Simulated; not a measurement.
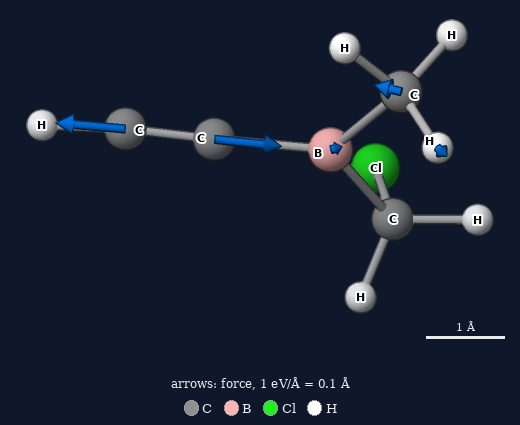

Starting geometry of C₄H₆BCl (coarse preliminary run) with the computed forces as blue arrows. The picture is a ball-and-stick view, seen from a free direction.

The start comes from a force field.

Computed with an electronic-structure code, RKS PBE-D4/def2-SVP.

Input file:
```yaml
crystal:
  periodic: [false, false, false]
  atoms:
    - {symbol: C, position_ang: [-2.598000, 0.057400, 0.478700]}
    - {symbol: C, position_ang: [-1.467900, 0.037300, 0.240800]}
    - {symbol: B, position_ang: [0.011400, -0.036700, -0.059000]}
    - {symbol: C, position_ang: [0.816100, -1.443000, -0.247300]}
    - {symbol: C, position_ang: [0.898500, 1.291700, -0.200700]}
    - {symbol: Cl, position_ang: [0.890900, 2.199900, 1.359500]}
    - {symbol: H, position_ang: [-3.657800, 0.159100, 0.668700]}
    - {symbol: H, position_ang: [0.038200, -2.253200, -0.131500]}
    - {symbol: H, position_ang: [1.548200, -1.561600, 0.554600]}
    - {symbol: H, position_ang: [1.185900, -1.507400, -1.236600]}
    - {symbol: H, position_ang: [0.447500, 1.938300, -0.955800]}
    - {symbol: H, position_ang: [1.964000, 1.063100, -0.437500]}
basis:
  gaussian: {orbitals: def2-SVP}
hamiltonian: {xc: pbe, dispersion: d4}
relax: {f_tol: 0.03, max_steps: 200}
```

Launched with:
```bash
dft run in.yaml --threads 4 --pin off --events-out ev --progress --plain --max-ram 10444MiB
```

Is this structure relaxed? If not, where do the atoms go?

Answer. It isn't relaxed: the largest force vector, on C1, is 9.20 eV/Å. The final displacements have little in common with the starting forces (cosine between the two patterns 0.03). After 17 accepted moves (18 points after the start) the energy has fallen by 0.638 eV. Largest force component: 9 eV/Å at the start, 0.012 eV/Å at the end. The line search rejected the trial step at point 9 of the run, counted from 0. The atom that moves furthest after the best rigid fit is H8 (0.77 Å). By element the largest moves are H 0.77 Å, Cl 0.76 Å, C 0.27 Å, B 0.05 Å. Some distances before and after: C1–C2 1.155 → 1.231 Å, C4–H10 1.058 → 1.116 Å, B3–C4 1.631 → 1.573 Å, C5–Cl6 1.805 → 1.833 Å. Bond angles that change, for instance: B3–C5–Cl6 109.8° → 93.5°, H9–C4–H10 116.5° → 106.9°, B3–C5–H11 108.9° → 117.9°. Among other motions, groups turn about B3–C4 by about 35°, B3–C5 by about 30°.

The run behind this (12 atoms in its input) needed 26 s of wall time on 4 threads of Arm Neoverse V1. The host was shared, so the time is rough. The program was a development build.
